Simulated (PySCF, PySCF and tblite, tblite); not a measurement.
# C₄H₈O: conformers and averaged spectra

Aim: find the conformers of C₄H₈O (`CC(C)C=O`), weigh them, and average their properties.

Programs: PySCF 2.14.0 with density-fitted response routines of our own, and tblite 0.8.0. All values are computed, except where a source is named. Atoms count from 0 throughout.

## 1. The starting structure

13 atoms, charge 0, multiplicity 1; geometry from: MMFF94s geometry.

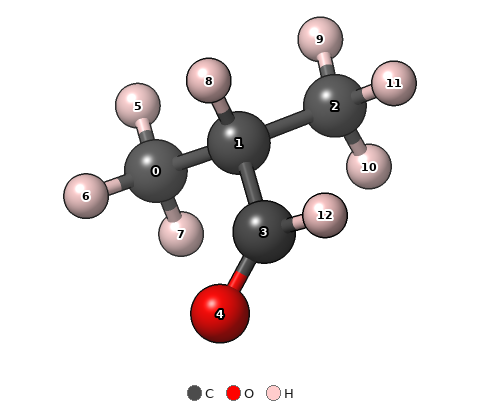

The starting geometry (carbon dark grey, oxygen red, hydrogen pink), atoms numbered.

## 2. GFN2-xTB relaxation, conformer 1

What the job is given:

```
{"job": {"xc": "GFN2-xTB", "basis": "xTB", "kind": "relax"}, "charge": 0, "multiplicity": 1}
C      1.405500    -0.173500     0.042300
C     -0.066800     0.093000     0.389600
C     -0.961400    -0.980700    -0.198900
C     -0.522200     1.462400    -0.080000
O      0.204000     2.290700    -0.589200
H      1.714600    -1.151700     0.406000
H      2.049200     0.590100     0.488300
H      1.560800    -0.136900    -1.036400
H     -0.165700     0.073900     1.491200
H     -0.694800    -1.976100     0.155300
H     -0.919900    -0.974800    -1.298400
H     -2.019700    -0.805300     0.076900
H     -1.587800     1.689400     0.135600
```

Launch:

```
> OMP_NUM_THREADS=1 python ens_run.py task.json out
```

One launch serves the whole session.

The log of the run:

```text
step      E/eV     max force
  0    -454.01017    1.272
  1    -454.02656    1.680
  2    -454.04338    0.241
  3    -454.04646    0.182
  4    -454.04944    0.128
  5    -454.05012    0.111
  6    -454.05129    0.078
  7    -454.05176    0.046
  8    -454.05199    0.034
  9    -454.05199    0.034
 10    -454.05205    0.030
 11    -454.05221    0.045
 12    -454.05226    0.048
 13    -454.05231    0.026
 14    -454.05242    0.024
 15    -454.05248    0.029
 16    -454.05260    0.029
 17    -454.05267    0.020
 18    -454.05273    0.019
 19    -454.05276    0.016
 20    -454.05279    0.014
 21    -454.05281    0.011
 22    -454.05283    0.012
 23    -454.05285    0.016
 24    -454.05287    0.012
 25    -454.05289    0.010
 26    -454.05290    0.011
 27    -454.05292    0.015
 28    -454.05294    0.018
 29    -454.05298    0.022
 30    -454.05302    0.020
 31    -454.05306    0.023
 32    -454.05310    0.022
 33    -454.05314    0.015
 34    -454.05318    0.020
 35    -454.05322    0.022
 36    -454.05326    0.024
 37    -454.05329    0.018
 38    -454.05330    0.012
 39    -454.05331    0.012
 40    -454.05333    0.017
 41    -454.05335    0.021
 42    -454.05337    0.018
 43    -454.05339    0.011
 44    -454.05341    0.012
 45    -454.05342    0.013
 46    -454.05344    0.014
 47    -454.05345    0.009
 48    -454.05345    0.005
 49    -454.05345    0.005
 50    -454.05346    0.005
 51    -454.05346    0.004
 52    -454.05346    0.004
```

Gain 0.043 eV; displacement 0.04 Å root mean square.

**GFN2-xTB relaxation, conformer 2**

What the job is given:

```
{"job": {"xc": "GFN2-xTB", "basis": "xTB", "kind": "relax"}, "charge": 0, "multiplicity": 1}
C     -0.366000     1.326500     0.209900
C      0.194500     0.052500    -0.388400
C     -0.804000    -1.091900    -0.327700
C      1.431500    -0.342500     0.391000
O      2.546200    -0.441000    -0.097700
H     -0.674700     1.191500     1.254500
H     -1.253900     1.660800    -0.355600
H      0.373000     2.140200     0.186900
H      0.499800     0.224300    -1.417600
H     -1.711700    -0.839800    -0.906900
H     -1.125900    -1.308100     0.695500
H     -0.388500    -2.010500    -0.744000
H      1.275400    -0.561500     1.482300
```

The log of the run:

```text
step      E/eV     max force
  0    -454.00794    1.759
  1    -454.02809    2.258
  2    -454.05609    0.201
  3    -454.05757    0.151
  4    -454.05921    0.115
  5    -454.06003    0.105
  6    -454.06068    0.086
  7    -454.06121    0.092
  8    -454.06174    0.075
  9    -454.06213    0.078
 10    -454.06246    0.056
 11    -454.06275    0.055
 12    -454.06300    0.047
 13    -454.06317    0.033
 14    -454.06317    0.033
 15    -454.06323    0.033
 16    -454.06336    0.024
 17    -454.06342    0.028
 18    -454.06348    0.017
 19    -454.06352    0.017
 20    -454.06356    0.018
 21    -454.06359    0.014
 22    -454.06362    0.014
 23    -454.06364    0.015
 24    -454.06366    0.017
 25    -454.06368    0.017
 26    -454.06371    0.016
 27    -454.06374    0.017
 28    -454.06377    0.014
 29    -454.06379    0.012
 30    -454.06380    0.010
 31    -454.06382    0.008
 32    -454.06383    0.009
 33    -454.06384    0.009
 34    -454.06385    0.011
 35    -454.06387    0.016
 36    -454.06389    0.016
 37    -454.06392    0.014
 38    -454.06394    0.013
 39    -454.06396    0.013
 40    -454.06398    0.011
 41    -454.06400    0.010
 42    -454.06401    0.009
 43    -454.06402    0.005
 44    -454.06402    0.003
```

Gain 0.056 eV; displacement 0.03 Å root mean square.

## 3. Shieldings, conformer 1: KT3/pcSseg-1 in chloroform

What the job is given:

```
{"job": {"xc": "KT3", "basis": "pcSseg-1", "solvent": "chloroform", "kind": "nmr", "pop": true}, "charge": 0, "multiplicity": 1}
C      1.406298    -0.170095     0.031678
C     -0.053324     0.085425     0.390317
C     -0.982933    -0.974609    -0.204068
C     -0.496639     1.455602    -0.054087
O      0.205276     2.306179    -0.520915
H      1.734284    -1.129667     0.423127
H      2.036291     0.613859     0.443843
H      1.530071    -0.170853    -1.048622
H     -0.170492     0.073178     1.482405
H     -0.718660    -1.958284     0.175737
H     -0.892023    -0.989109    -1.287841
H     -2.019923    -0.771755     0.054336
H     -1.582613     1.630616     0.096362
```

The log of the run:

```text
coarse grid: 10392 points
cycle   1  E = -235.7813718415  dE =  4.251e-01  |g| = 8.890e-01  |ddm| = 3.033e+00
cycle   2  E = -235.0662293530  dE =  7.151e-01  |g| = 1.991e+00  |ddm| = 3.155e+00
cycle   3  E = -235.9244024397  dE = -8.582e-01  |g| = 3.007e-01  |ddm| = 2.679e+00
cycle   4  E = -235.9447568689  dE = -2.035e-02  |g| = 1.030e-01  |ddm| = 3.443e-01
cycle   5  E = -235.9472662365  dE = -2.509e-03  |g| = 2.108e-02  |ddm| = 9.918e-02
cycle   6  E = -235.9473624398  dE = -9.620e-05  |g| = 7.247e-03  |ddm| = 2.368e-02
cycle   7  E = -235.9473746187  dE = -1.218e-05  |g| = 1.278e-03  |ddm| = 7.628e-03
cycle   8  E = -235.9473749581  dE = -3.393e-07  |g| = 3.653e-04  |ddm| = 1.500e-03
final grid: 99016 points
cycle   9  E = -235.9817268710  dE = -1.514e-04  |g| = 1.360e-02  |ddm| = 4.097e-02
cycle  10  E = -235.9815621701  dE =  1.647e-04  |g| = 3.225e-02  |ddm| = 3.782e-02
cycle  11  E = -235.9817573108  dE = -1.951e-04  |g| = 3.141e-03  |ddm| = 2.712e-02
cycle  12  E = -235.9817596424  dE = -2.332e-06  |g| = 4.139e-04  |ddm| = 2.678e-03
cycle  13  E = -235.9817596834  dE = -4.101e-08  |g| = 1.221e-04  |ddm| = 5.703e-04
cycle  14  E = -235.9817596867  dE = -3.299e-09  |g| = 3.210e-05  |ddm| = 1.233e-04
cycle  15  E = -235.9817596870  dE = -2.577e-10  |g| = 5.383e-06  |ddm| = 3.682e-05
converged SCF energy = -235.9817596870

GIAO shielding tensors (ppm)
atom      isotropic    diamagn.    paramagn.     s11        s22        s33       span
  0 C      168.613     247.529     -78.916    157.742    165.262    182.835     25.093
  1 C      138.310     251.765    -113.455    113.194    140.631    161.104     47.910
  2 C      167.264     248.184     -80.920    154.028    162.614    185.149     31.121
  3 C      -12.449     249.122    -261.571    -99.573    -20.973     83.199    182.772
  4 O     -257.980     401.386    -659.366   -775.020   -359.565    360.645   1135.665
  5 H       30.852      30.533       0.319     26.892     29.228     36.436      9.545
  6 H       30.213      30.581      -0.368     26.247     27.851     36.541     10.294
  7 H       31.103      31.345      -0.241     28.092     28.795     36.423      8.331
  8 H       29.368      31.900      -2.532     25.122     28.950     34.032      8.910
  9 H       30.371      30.458      -0.087     26.654     28.692     35.767      9.113
 10 H       31.081      31.083      -0.002     27.260     29.420     36.562      9.303
 11 H       30.058      30.327      -0.269     26.227     27.531     36.415     10.188
 12 H       21.807      28.982      -7.175     19.482     20.194     25.744      6.262
```

Wall time 14 s (1 thread of Arm Neoverse V1, shared host).

Key values: HOMO -5.95 eV, LUMO -1.67 eV; dipole 3.09 D.

Orbitals, density, ELF and potential are computed afterwards from the orbital file.

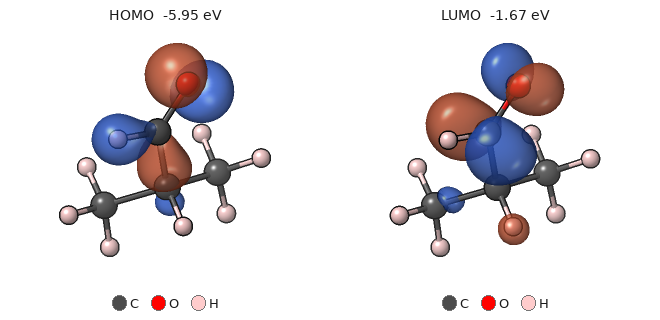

KT3/pcSseg-1 orbitals near the gap, drawn at the value that encloses 70 % of each; the two colours are the two signs.

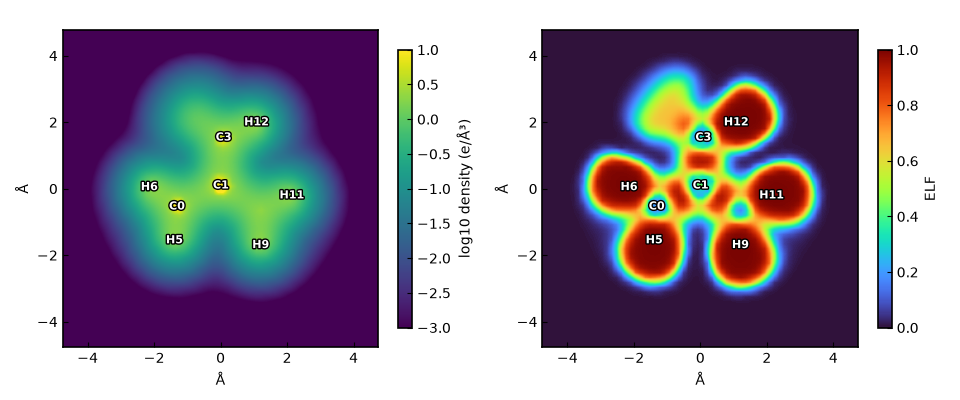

Density (left) and ELF (right) in a plane through or near 8 of the atoms.

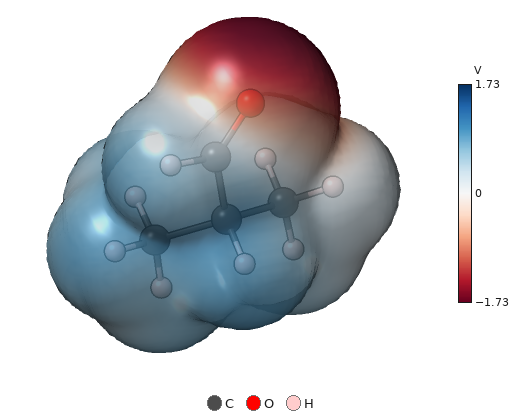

Electrostatic potential on the surface of density 0.002 e/bohr³; red is low, blue high. It runs from -1.73 V near O4 to 1.04 V near H12.

## 4. Single-point energy, conformer 1: B3LYP/def2-TZVP in chloroform

Changed since step 3:

```diff
@@ -1,2 +1,2 @@
-{"job": {"xc": "KT3", "basis": "pcSseg-1", "solvent": "chloroform", "kind": "nmr", "pop": true}, "charge": 0, "multiplicity": 1}
+{"job": {"xc": "B3LYP", "basis": "def2-TZVP", "solvent": "chloroform", "kind": "sp"}, "charge": 0, "multiplicity": 1}
 C      1.406298    -0.170095     0.031678
```

The log of the run:

```text
coarse grid: 10392 points
cycle   1  E = -232.4270734796  dE =  4.790e-01  |g| = 8.381e-01  |ddm| = 2.527e+00
cycle   2  E = -232.0334003824  dE =  3.937e-01  |g| = 1.655e+00  |ddm| = 4.143e+00
cycle   3  E = -232.5570636515  dE = -5.237e-01  |g| = 1.899e-01  |ddm| = 3.515e+00
cycle   4  E = -232.5646362076  dE = -7.573e-03  |g| = 6.497e-02  |ddm| = 1.648e-01
cycle   5  E = -232.5656069228  dE = -9.707e-04  |g| = 1.077e-02  |ddm| = 4.808e-02
cycle   6  E = -232.5656305302  dE = -2.361e-05  |g| = 3.541e-03  |ddm| = 8.283e-03
cycle   7  E = -232.5656331076  dE = -2.577e-06  |g| = 7.423e-04  |ddm| = 4.781e-03
final grid: 99016 points
cycle   8  E = -232.5603393747  dE = -5.471e-05  |g| = 6.791e-03  |ddm| = 5.607e-02
cycle   9  E = -232.5603263250  dE =  1.305e-05  |g| = 1.046e-02  |ddm| = 1.079e-02
cycle  10  E = -232.5603491517  dE = -2.283e-05  |g| = 2.194e-03  |ddm| = 8.213e-03
cycle  11  E = -232.5603500038  dE = -8.521e-07  |g| = 2.290e-04  |ddm| = 2.393e-03
cycle  12  E = -232.5603500139  dE = -1.009e-08  |g| = 9.035e-05  |ddm| = 2.200e-04
cycle  13  E = -232.5603500157  dE = -1.814e-09  |g| = 1.940e-05  |ddm| = 8.417e-05
cycle  14  E = -232.5603500158  dE = -7.810e-11  |g| = 3.324e-06  |ddm| = 1.412e-05
converged SCF energy = -232.5603500158
```

Wall time 11 s (1 thread of Arm Neoverse V1, shared host).

Key values: HOMO -7.16 eV, LUMO -0.90 eV; dipole 3.38 D.

## 5. Shieldings, conformer 2: KT3/pcSseg-1 in chloroform

What the job is given:

```
{"job": {"xc": "KT3", "basis": "pcSseg-1", "solvent": "chloroform", "kind": "nmr", "pop": false}, "charge": 0, "multiplicity": 1}
C     -0.369194     1.330212     0.210883
C      0.209542     0.049394    -0.392888
C     -0.808703    -1.090409    -0.329367
C      1.433896    -0.347454     0.387478
O      2.542836    -0.450630    -0.053281
H     -0.639529     1.171718     1.252925
H     -1.260625     1.628382    -0.335705
H      0.354815     2.140030     0.159861
H      0.498872     0.229050    -1.432588
H     -1.705636    -0.818102    -0.880472
H     -1.085972    -1.296092     0.702604
H     -0.396847    -1.997601    -0.765256
H      1.222157    -0.548011     1.458078
```

The log of the run:

```text
coarse grid: 10392 points
cycle   1  E = -235.7830427320  dE =  4.201e-01  |g| = 8.829e-01  |ddm| = 3.015e+00
cycle   2  E = -235.1129469542  dE =  6.701e-01  |g| = 1.947e+00  |ddm| = 2.945e+00
cycle   3  E = -235.9212005728  dE = -8.083e-01  |g| = 3.105e-01  |ddm| = 2.469e+00
cycle   4  E = -235.9434356450  dE = -2.224e-02  |g| = 9.714e-02  |ddm| = 3.341e-01
cycle   5  E = -235.9456551295  dE = -2.219e-03  |g| = 2.205e-02  |ddm| = 8.872e-02
cycle   6  E = -235.9457637020  dE = -1.086e-04  |g| = 6.819e-03  |ddm| = 2.397e-02
cycle   7  E = -235.9457744640  dE = -1.076e-05  |g| = 9.057e-04  |ddm| = 6.636e-03
cycle   8  E = -235.9457746072  dE = -1.432e-07  |g| = 4.120e-04  |ddm| = 1.176e-03
final grid: 99016 points
cycle   9  E = -235.9806500886  dE = -1.502e-04  |g| = 1.433e-02  |ddm| = 4.177e-02
cycle  10  E = -235.9804647677  dE =  1.853e-04  |g| = 3.421e-02  |ddm| = 3.587e-02
cycle  11  E = -235.9806839744  dE = -2.192e-04  |g| = 3.213e-03  |ddm| = 2.602e-02
cycle  12  E = -235.9806864451  dE = -2.471e-06  |g| = 3.875e-04  |ddm| = 2.793e-03
cycle  13  E = -235.9806864804  dE = -3.531e-08  |g| = 1.271e-04  |ddm| = 5.398e-04
cycle  14  E = -235.9806864841  dE = -3.687e-09  |g| = 2.960e-05  |ddm| = 1.203e-04
cycle  15  E = -235.9806864843  dE = -2.082e-10  |g| = 4.948e-06  |ddm| = 3.242e-05
converged SCF energy = -235.9806864843

GIAO shielding tensors (ppm)
atom      isotropic    diamagn.    paramagn.     s11        s22        s33       span
  0 C      166.813     247.907     -81.094    153.248    162.036    185.156     31.908
  1 C      138.273     249.674    -111.401    122.468    129.643    162.708     40.240
  2 C      166.814     247.913     -81.098    153.250    162.048    185.145     31.895
  3 C      -12.813     250.452    -263.265   -102.065    -13.927     77.553    179.618
  4 O     -260.103     399.222    -659.324   -751.040   -354.257    324.990   1076.030
  5 H       30.612      30.872      -0.261     27.134     29.087     35.615      8.481
  6 H       30.549      30.296       0.254     27.091     28.444     36.113      9.022
  7 H       30.629      29.996       0.633     26.257     28.224     37.407     11.151
  8 H       29.650      32.654      -3.005     26.746     28.650     33.553      6.808
  9 H       30.548      30.294       0.254     27.089     28.445     36.110      9.021
 10 H       30.610      30.871      -0.261     27.134     29.084     35.613      8.479
 11 H       30.629      29.996       0.634     26.255     28.226     37.408     11.153
 12 H       22.229      29.723      -7.495     19.512     21.494     25.679      6.167
```

It took 9.4 s on 1 thread of Arm Neoverse V1, shared host.

Key values: HOMO -5.89 eV, LUMO -1.65 eV; dipole 3.22 D.

## 6. Single-point energy, conformer 2: B3LYP/def2-TZVP in chloroform

Changed since step 5:

```diff
@@ -1,2 +1,2 @@
-{"job": {"xc": "KT3", "basis": "pcSseg-1", "solvent": "chloroform", "kind": "nmr", "pop": false}, "charge": 0, "multiplicity": 1}
+{"job": {"xc": "B3LYP", "basis": "def2-TZVP", "solvent": "chloroform", "kind": "sp"}, "charge": 0, "multiplicity": 1}
 C     -0.369194     1.330212     0.210883
```

The log of the run:

```text
coarse grid: 10392 points
cycle   1  E = -232.4296561153  dE =  4.732e-01  |g| = 8.312e-01  |ddm| = 2.521e+00
cycle   2  E = -232.0540139508  dE =  3.756e-01  |g| = 1.630e+00  |ddm| = 3.761e+00
cycle   3  E = -232.5559065152  dE = -5.019e-01  |g| = 1.945e-01  |ddm| = 3.144e+00
cycle   4  E = -232.5640227159  dE = -8.116e-03  |g| = 6.281e-02  |ddm| = 1.657e-01
cycle   5  E = -232.5649319058  dE = -9.092e-04  |g| = 1.096e-02  |ddm| = 4.614e-02
cycle   6  E = -232.5649565538  dE = -2.465e-05  |g| = 3.450e-03  |ddm| = 9.116e-03
cycle   7  E = -232.5649589801  dE = -2.426e-06  |g| = 6.292e-04  |ddm| = 4.837e-03
final grid: 99016 points
cycle   8  E = -232.5600452461  dE = -6.078e-05  |g| = 7.039e-03  |ddm| = 8.336e-02
cycle   9  E = -232.5600296281  dE =  1.562e-05  |g| = 1.118e-02  |ddm| = 1.125e-02
cycle  10  E = -232.5600555673  dE = -2.594e-05  |g| = 2.296e-03  |ddm| = 8.066e-03
cycle  11  E = -232.5600564999  dE = -9.326e-07  |g| = 2.432e-04  |ddm| = 2.272e-03
cycle  12  E = -232.5600565117  dE = -1.184e-08  |g| = 9.493e-05  |ddm| = 2.707e-04
cycle  13  E = -232.5600565137  dE = -1.993e-09  |g| = 1.937e-05  |ddm| = 1.011e-04
cycle  14  E = -232.5600565138  dE = -8.060e-11  |g| = 2.937e-06  |ddm| = 1.457e-05
converged SCF energy = -232.5600565138
```

Wall time 16 s (1 thread of Arm Neoverse V1, shared host).

This run: HOMO -7.12 eV, LUMO -0.87 eV; dipole 3.50 D.

## 7. Couplings, conformer 1: B3LYP/6-31G*+pcJ-1

What the job is given:

```
{"job": {"xc": "B3LYP", "basis": {"default": "6-31G*", "H": "pcJ-1"}, "nuclei": ["H", "F", "P", "Si", "B"], "kind": "j"}, "charge": 0, "multiplicity": 1}
C      1.406298    -0.170095     0.031678
C     -0.053324     0.085425     0.390317
C     -0.982933    -0.974609    -0.204068
C     -0.496639     1.455602    -0.054087
O      0.205276     2.306179    -0.520915
H      1.734284    -1.129667     0.423127
H      2.036291     0.613859     0.443843
H      1.530071    -0.170853    -1.048622
H     -0.170492     0.073178     1.482405
H     -0.718660    -1.958284     0.175737
H     -0.892023    -0.989109    -1.287841
H     -2.019923    -0.771755     0.054336
H     -1.582613     1.630616     0.096362
```

The log of the run:

```text
coarse grid: 10392 points
cycle   1  E = -232.3607933317  dE =  5.074e-01  |g| = 8.298e-01  |ddm| = 2.933e+00
cycle   2  E = -231.8629588330  dE =  4.978e-01  |g| = 1.763e+00  |ddm| = 2.421e+00
cycle   3  E = -232.4994540695  dE = -6.365e-01  |g| = 1.952e-01  |ddm| = 1.889e+00
cycle   4  E = -232.5080017012  dE = -8.548e-03  |g| = 7.447e-02  |ddm| = 2.382e-01
cycle   5  E = -232.5093018045  dE = -1.300e-03  |g| = 1.231e-02  |ddm| = 7.079e-02
cycle   6  E = -232.5093351827  dE = -3.338e-05  |g| = 3.834e-03  |ddm| = 1.207e-02
cycle   7  E = -232.5093383906  dE = -3.208e-06  |g| = 9.593e-04  |ddm| = 4.325e-03
final grid: 99016 points
cycle   8  E = -232.4684221463  dE = -2.857e-05  |g| = 6.876e-03  |ddm| = 2.008e-02
cycle   9  E = -232.4684073583  dE =  1.479e-05  |g| = 1.076e-02  |ddm| = 1.397e-02
cycle  10  E = -232.4684327882  dE = -2.543e-05  |g| = 2.429e-03  |ddm| = 9.724e-03
cycle  11  E = -232.4684339611  dE = -1.173e-06  |g| = 1.738e-04  |ddm| = 1.983e-03
cycle  12  E = -232.4684339668  dE = -5.628e-09  |g| = 8.363e-05  |ddm| = 2.328e-04
cycle  13  E = -232.4684339685  dE = -1.705e-09  |g| = 1.299e-05  |ddm| = 8.038e-05
cycle  14  E = -232.4684339685  dE = -3.524e-11  |g| = 3.376e-06  |ddm| = 1.358e-05
converged SCF energy = -232.4684339685

Indirect spin-spin couplings (Hz)
  i      j    bonds     total        FC       PSO       DSO        SD
  5 H    6 H    2    -13.492   -12.985     2.133    -2.639         -
  5 H    7 H    2    -13.321   -12.837     2.092    -2.576         -
  5 H    8 H    3      4.059     4.127     0.296    -0.364         -
  5 H    9 H    4      0.197    -0.134    -0.782     1.114         -
  5 H   10 H    4     -0.445    -0.248     0.429    -0.626         -
  5 H   11 H    4     -0.495    -0.015     1.105    -1.586         -
  5 H   12 H    4      1.039     1.569     1.304    -1.833         -
  6 H    7 H    2    -14.820   -14.396     1.982    -2.407         -
  6 H    8 H    3      3.050     3.111     0.303    -0.364         -
  6 H    9 H    4     -0.373     0.106     1.101    -1.579         -
  6 H   10 H    4     -0.695    -0.216     1.102    -1.581         -
  6 H   11 H    4      2.723     3.246     1.309    -1.832         -
  6 H   12 H    4     -0.973    -0.354     1.135    -1.755         -
  7 H    8 H    3     11.987    12.885     1.920    -2.817         -
  7 H    9 H    4     -0.399    -0.211     0.401    -0.589         -
  7 H   11 H    4     -0.618    -0.134     1.098    -1.583         -
  7 H   12 H    4     -0.972    -0.436     1.053    -1.590         -
  8 H    9 H    3      6.420     6.477     0.301    -0.358         -
  8 H   10 H    3     14.518    15.404     1.943    -2.829         -
  8 H   11 H    3      3.089     3.109     0.347    -0.367         -
  8 H   12 H    3      0.001     0.021     0.396    -0.416         -
  9 H   10 H    2    -13.923   -13.421     2.098    -2.600         -
  9 H   11 H    2    -14.394   -13.876     2.154    -2.673         -
  9 H   12 H    4     -0.730    -0.317     1.093    -1.506         -
 10 H   11 H    2    -13.565   -13.072     2.104    -2.598         -
 10 H   12 H    4     -0.186    -0.114     0.286    -0.358         -
 11 H   12 H    4      0.349    -0.177    -1.050     1.576         -
```

It took 15 s on 1 thread of Arm Neoverse V1, shared host.

Key values: HOMO -6.87 eV, LUMO -0.60 eV; dipole 2.53 D.

(Continued in part 2 of 2.)
